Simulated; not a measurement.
# C₆H₈O: what the fields show

The calculation's input:

```
crystal:
  periodic: [false, false, false]
  atoms:
    - {symbol: C, position_ang: [0.571826, -3.061473, 1.389974]}
    - {symbol: C, position_ang: [0.731721, -1.817271, 0.960708]}
    - {symbol: C, position_ang: [1.573524, -0.675047, 0.666604]}
    - {symbol: C, position_ang: [0.053932, -0.601049, 0.448785]}
    - {symbol: C, position_ang: [-0.734181, 0.219588, 1.434568]}
    - {symbol: C, position_ang: [-2.165050, 0.506081, 1.048936]}
    - {symbol: O, position_ang: [-0.246101, 0.610223, 2.475002]}
    - {symbol: H, position_ang: [-0.418527, -3.524524, 1.437916]}
    - {symbol: H, position_ang: [1.431511, -3.658806, 1.710002]}
    - {symbol: H, position_ang: [1.929762, -0.076095, 1.515133]}
    - {symbol: H, position_ang: [2.215995, -0.689160, -0.221288]}
    - {symbol: H, position_ang: [-0.335707, -0.640680, -0.576619]}
    - {symbol: H, position_ang: [-2.698564, -0.436021, 0.840435]}
    - {symbol: H, position_ang: [-2.190887, 1.095957, 0.117298]}
    - {symbol: H, position_ang: [-2.670059, 1.057631, 1.852110]}
basis:
  gaussian:
    orbitals: def2-SVPD
magnetization:
  spin_polarized: false
  initial_magnetization: 0
hamiltonian:
  xc: pbe0
output:
  forces: true
  orbitals: {seedname: orbitals}
```

Launched as:

```sh
dft run input.yaml --threads 2 --pin off --max-ram 5220MiB --events-out events.jsonl --progress --plain --runs-dir runs
```

Geometry: r2SCAN-D4/def2-SVP.

All numbers below come from an electronic-structure code, isolated molecule in a Gaussian basis; Kohn-Sham density functional theory, functional PBE0.

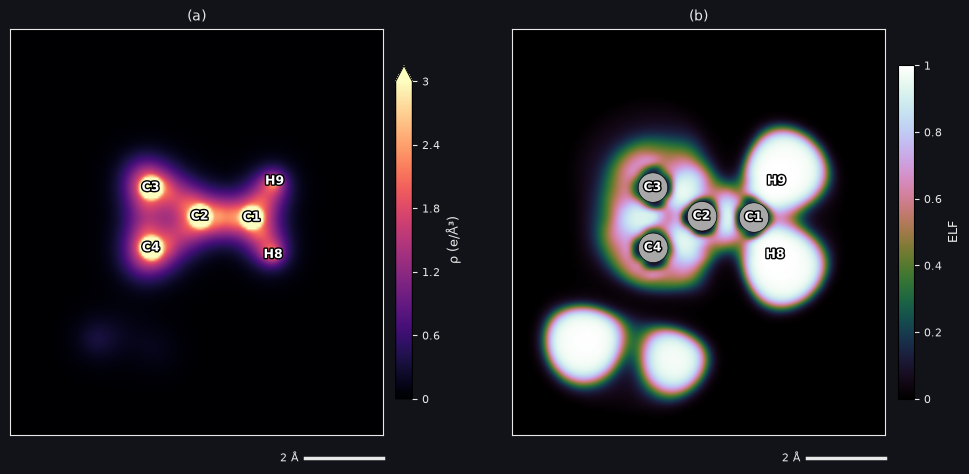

Figure 1. (a) electron density; (b) electron localisation function on the plane of atoms C3, C2 and C4. Grey discs cover the atomic cores in the ELF map.

### What does the map show?

Atoms in the plane: C and H. C–C (1.33 Å): ρ is about 2.3 e/Å³ halfway; the ELF peaks at about 0.90 between the atoms; a multiple bond. C–H (1.09 Å): ρ at the midpoint is about 2 e/Å³; the ELF climbs to about 1 towards the hydrogen, as it does in any bond to H: an ordinary covalent bond to hydrogen. C–C (1.45 Å): the density is about 1.8 e/Å³ at the midpoint; the ELF peaks at about 0.90 between the atoms (localised, covalent bonding). C–C (1.48 Å): ρ at the midpoint is about 1.6 e/Å³; the ELF peaks at about 0.85 between the atoms; a covalent bond.

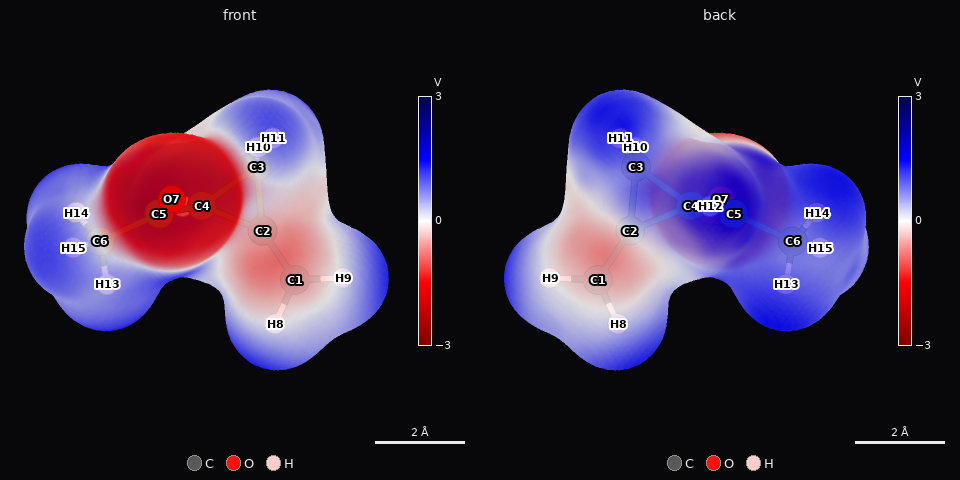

Figure 2. The electrostatic potential painted on the density surface at 0.004 e/bohr³, seen from the front and from behind; the colour scale runs from red (negative) to blue (positive).

### Where is the surface potential most negative and most positive?

The most negative region (about −2.0 V) lies over O7, the most positive (about +1.5 V) over H12 and H14. O7 is a likely acceptor of a hydrogen bond.

### How polar is the molecule by this calculation?

Its dipole moment is 2.87 D.

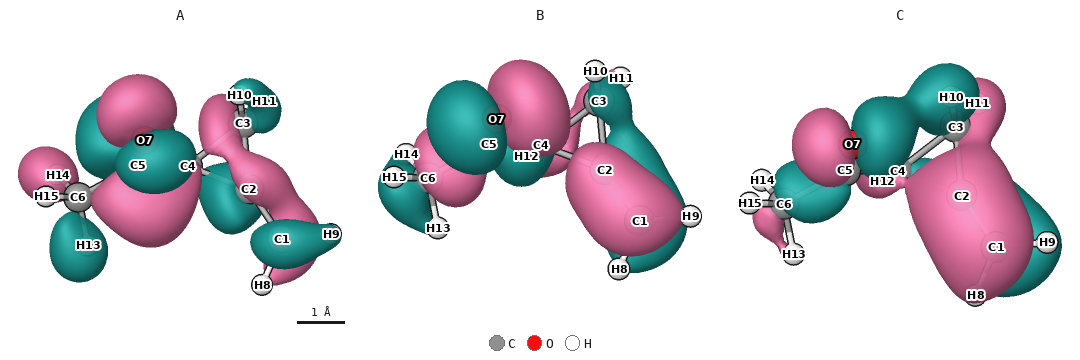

Figure 3. Three frontier orbitals at ±0.08 Å⁻³ᐟ² (teal and pink are the two phases), in no order.

### Order the three orbitals by energy and name them.

C is the HOMO−1 (−7.94 eV). It lies mainly on C1 (about 30 %), C2 (about 25 %) and O7 (about 15 %). B is the HOMO (−7.23 eV). It lies mainly on O7 (about 45 %), C1 (about 15 %), C2 (about 10 %), C5 (about 10 %), C4 (about 10 %) and C6 (about 5 %). A is the LUMO (−0.65 eV). It lies mainly on C5 (about 35 %), O7 (about 25 %), C2 (about 5 %) and C4 (about 5 %).

### What is the HOMO–LUMO gap?

6.58 eV between the orbital energies.

The run behind this (15 atoms in its input) took 8.1 s of wall time on 2 threads of Arm Neoverse V2. The host was shared with other jobs. The program was a development build.
